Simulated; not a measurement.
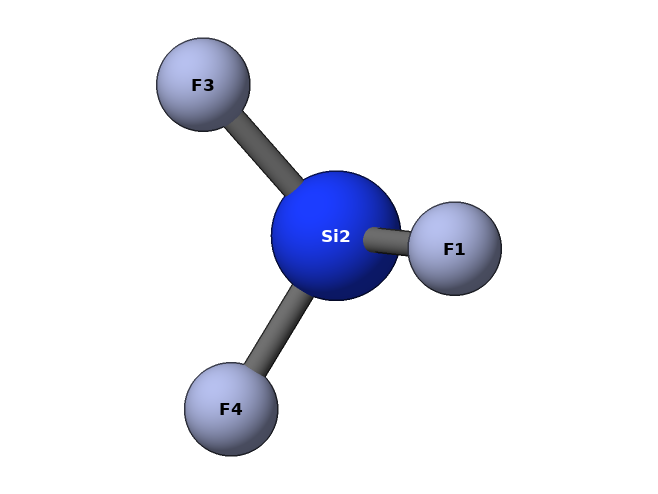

The questions are on Mulliken charges. The species is neutral and a spin doublet. Computed geometry: PBE0-D4/def2-TZVP optimisation. No frequency run is at hand to confirm it as a minimum. Properties computed with UKS PBE0-D4/def2-TZVP.

List the Mulliken charges.

```tsv
atom	value (e)
F1	−0.26
Si2	0.78
F3	−0.26
F4	−0.26
```

Mulliken values depend strongly on the basis set and can even reverse the polarity of a bond.

Time and hardware: the PBE0-D4/def2-TZVP run behind this (4 atoms in its input) took 15 s of wall time on 2 threads of Arm Neoverse V1. The host was shared, and the program was a development build.
